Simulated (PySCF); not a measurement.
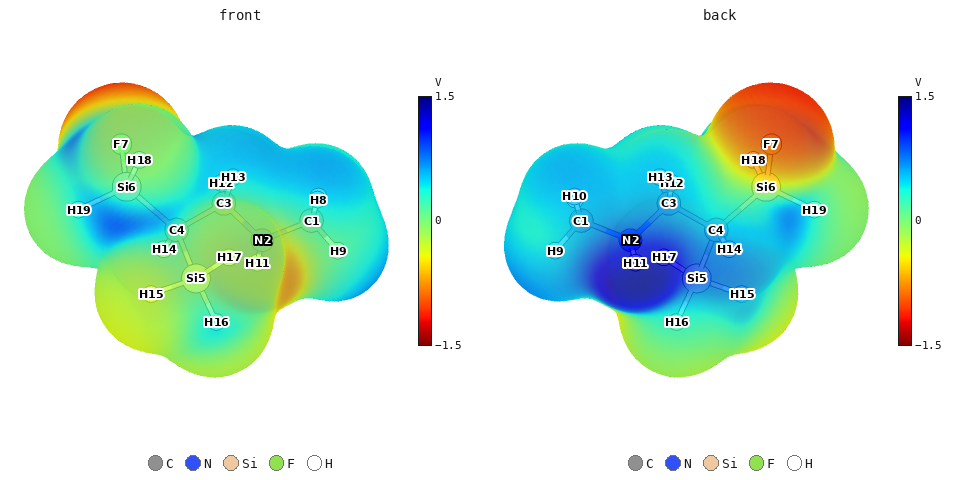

The picture shows: C₃H₁₂FNSi₂. The electrostatic potential painted on the density surface at 0.001 e/bohr³, seen from the front and from behind; red is negative and blue positive.

Geometry: GFN2-xTB.

Theory: PySCF 2.14.0, PBE0/pcSseg-1, SCF density, gas phase, non-relativistic.

```xyz
19

C     2.5380   -0.7839    0.5783
N     1.2807   -0.6877   -0.1344
C     0.5836    0.5744    0.0394
C    -0.8283    0.3723   -0.4962
Si   -1.2662   -1.4240   -0.0058
Si   -2.0301    1.7006    0.0966
F    -1.3741    3.1457   -0.2249
H     2.3403   -0.7136    1.6482
H     2.9938   -1.7509    0.3722
H     3.2495    0.0083    0.3051
H     1.4380   -0.8456   -1.1256
H     1.0981    1.4242   -0.4385
H     0.5467    0.7754    1.1145
H    -0.7896    0.4092   -1.5899
H    -2.7338   -1.5372   -0.0894
H    -0.7130   -2.4036   -0.9388
H    -0.8763   -1.6851    1.3752
H    -2.1882    1.7189    1.5438
H    -3.2790    1.7119   -0.6492
```

> Describe the electrostatic potential map.

The most negative region (about −1.1 V, or −25 kcal/mol for a unit charge) lies over F7, the most positive (about +1.3 V, or +30 kcal/mol for a unit charge) over H11.

> How polar is the molecule by this calculation?

Its dipole moment is 2.22 D.

Time and hardware: the PBE0/pcSseg-1 NMR shielding run behind this (19 atoms in its input) needed 73 s of wall time on one thread of Arm Neoverse N1, with a peak memory of 0.86 GiB. The host was shared with other jobs, which can slow a run.
